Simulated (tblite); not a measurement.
**C4H11Si: frequency calculation**

C4H11Si, multiplicity 2, SMILES [CH2][Si](C)(C)C, computed with GFN2-xTB harmonic vibrations, gas phase (tblite 0.8.0).

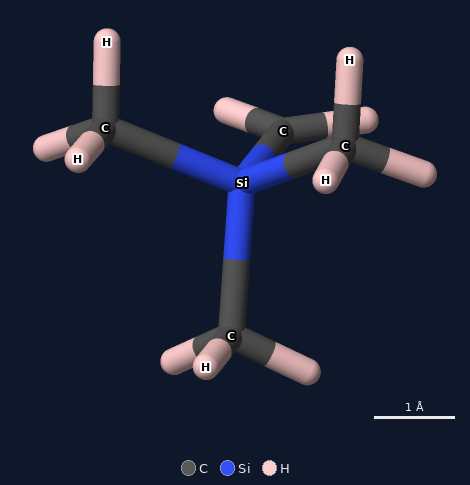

**Figure 1.** The input geometry (stick view, seen at a tilt). Bond lengths as drawn: C–H 1.08 to 1.09 Å and C–Si 1.85 to 1.92 Å.

The input:
```
{"job": {"kind": "ir", "xc": "GFN2-xTB", "basis": "xTB"}, "charge": 0, "multiplicity": 2}
C     -0.041501    -1.271767    -1.363084
Si     0.048091    -0.025562     0.001715
C      0.002262     1.740726    -0.722123
C     -1.399622    -0.285471     1.219729
C      1.685595    -0.216478     0.986866
H     -0.462007    -2.253043    -1.228678
H      0.335079    -1.080028    -2.352616
H      0.127934     2.492353     0.051526
H     -0.940276     1.938851    -1.222772
H      0.795978     1.883413    -1.448710
H     -2.358220    -0.145646     0.729968
H     -1.385376    -1.289635     1.631948
H     -1.350842     0.411190     2.051422
H      1.768628    -1.208671     1.418657
H      2.547901    -0.061595     0.346364
H      1.738493     0.504495     1.797053
```

The first line tells a small driver script what to run in tblite; the rest is the geometry in Å.

Run on 1 CPU thread, shared host.

Run as:
```bash
OMP_NUM_THREADS=1 python <driver script> task.json out
```

What the program printed:
```
mode    cm-1     km/mol
  1      36.8      1.44
  2      94.2      0.00
  3     109.1      0.00
  4     119.1      0.01
  5     153.0      0.03
  6     164.7      0.00
  7     201.8      3.94
  8     203.2      5.50
  9     203.4      7.51
 10     507.0     71.46
 11     617.1      3.38
 12     692.6      1.34
 13     716.6     31.84
 14     744.5     19.97
 15     783.0      0.23
 16     784.9      9.18
 17     792.0      3.13
 18     795.6      4.29
 19     848.6    160.25
 20     860.8    219.64
 21     887.2    180.11
 22    1354.5      7.57
 23    1369.6      6.08
 24    1373.9      3.26
 25    1392.7      0.53
 26    1483.3      0.31
 27    1490.1      0.22
 28    1491.1      0.05
 29    1493.5      0.04
 30    1493.8      0.25
 31    1499.1      0.16
 32    3037.4      4.29
 33    3037.9      4.03
 34    3043.2     72.52
 35    3043.6      4.25
 36    3045.0     15.97
 37    3046.4      5.60
 38    3046.6     13.02
 39    3051.1     58.70
 40    3051.4     72.94
 41    3091.7     13.65
 42    3132.6     36.29
ZPE 349.212  H(298)-E 378.065  G(298)-E 259.008 kJ/mol  S 399.32 J/(mol K)
```

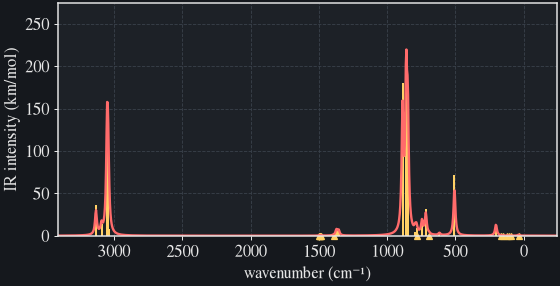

**Figure 2.** Harmonic infrared spectrum, unscaled: sticks (degenerate modes added up, dark ones marked on the axis) with a Lorentzian envelope of 16 cm⁻¹ full width, scaled to the tallest stick. 42 modes from 37 to 3133 cm⁻¹, none imaginary. The strongest line is at 861 cm⁻¹ (220 km/mol).

Results in brief:

- outcome: converged
- total energy: −429.6888 eV
- zero-point energy: 83.4630 kcal/mol
- wall time: 0.76 s
- peak memory: 0.49 GiB

Hardware used: one thread of Arm Neoverse N1. The machine was shared with other jobs.
